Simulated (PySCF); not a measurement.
## Frequency calculation of AcH₂ (charge +1)

System: AcH₂, charge +1.
Method: RKS-based PBE0, Ac Stuttgart RSC 1997 with ECP60, H def2-TZVP; non-relativistic Hamiltonian with a scalar-relativistic core potential; density fitting (PySCF 2.14.0).

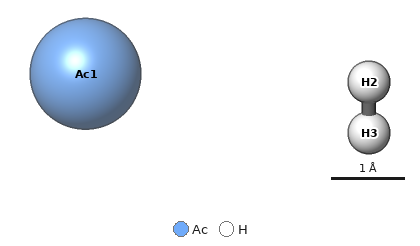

Fig. 1: The structure as given in the input (ball-and-stick view, seen at a tilt; atoms are numbered from 1 in the order of the input). Sticks mark near contacts.

Summary:

```csv
quantity,value
outcome,converged
total energy,−376.479588 hartree
HOMO,−9.77 eV
LUMO,−7.25 eV
zero-point energy,0.010574 hartree
"wavenumbers, lowest and highest",82 and 4390 cm⁻¹
hardware,"2 threads of Arm Neoverse V2, 24 GiB of memory available, shared host"
wall time,28 s (CPU time 50 s)
peak memory,1.4 GiB
```

The input:
```python
from pyscf import gto, scf, dft
mol = gto.M(atom='''
Ac     0.000000     0.000000    -0.036760
H      0.373805     0.000000     4.140342
H     -0.373805     0.000000     4.140342''',
    basis={'Ac': 'Stuttgart RSC 1997', 'H': 'def2-TZVP'},
    ecp={'Ac': 'Stuttgart RSC 1997'},
    charge=1, spin=0)
mf = dft.RKS(mol, xc='PBE0')
mf.grids.atom_grid = (75, 302)
mf.grids.prune = None
aux = {'Ac': 'AutoAux', 'H': 'def2-universal-JKFIT'}  # AutoAux: made from the orbital basis by basis_set_exchange (get_aux=1)
mf = mf.density_fit(auxbasis=aux)
mf.conv_tol = 1e-09
mf.diis_space = 10
mf.max_cycle = 60
mf.verbose = 4
mf.kernel()
```

The script is an equivalent of the set-up of the self-consistent field. The run itself was carried out by a driver, which started from the orbitals of the step before it where there was one and computed the further properties.

Run as:
```bash
OMP_NUM_THREADS=2 python axn.py task.json out
```

What the program printed:
```
init E= -376.479588042617
  HOMO = -0.358873795770741  LUMO = -0.266251285861494  gap/eV = 2.52039
cycle= 1 E= -376.479588042615  delta_E= 2.33e-12  |g|= 5.05e-06  |ddm|= 2.2e-05
  HOMO = -0.3588737860013  LUMO = -0.266251268263552  gap/eV = 2.52039
Extra cycle  E= -376.479588042616  delta_E= -1.65e-12  |g|= 5.43e-06  |ddm|= 2.29e-05
converged SCF energy = -376.479588042616
```

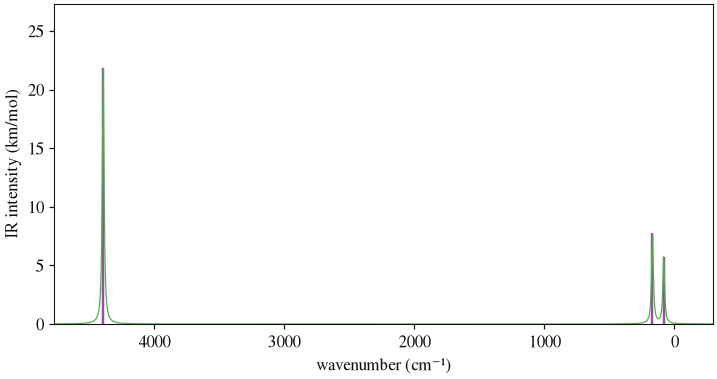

Fig. 2: Harmonic infrared spectrum, unscaled: sticks (degenerate modes added up, dark ones marked on the axis) with a Lorentzian envelope of 16 cm⁻¹ full width, scaled to the tallest stick. 3 modes from 82 to 4390 cm⁻¹, none imaginary. The strongest line is at 4390 cm⁻¹ (22 km/mol). All modes, in cm⁻¹ (km/mol): 82 (5.7), 169 (7.7), 4390 (22).

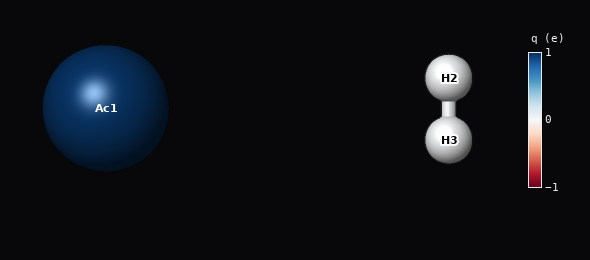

Fig. 3: Mulliken charges, as the colour of each atom (ball-and-stick view, seen on its broad side; atoms are numbered from 1 in the order of the input). By element: Ac +0.97 and H +0.01 e.
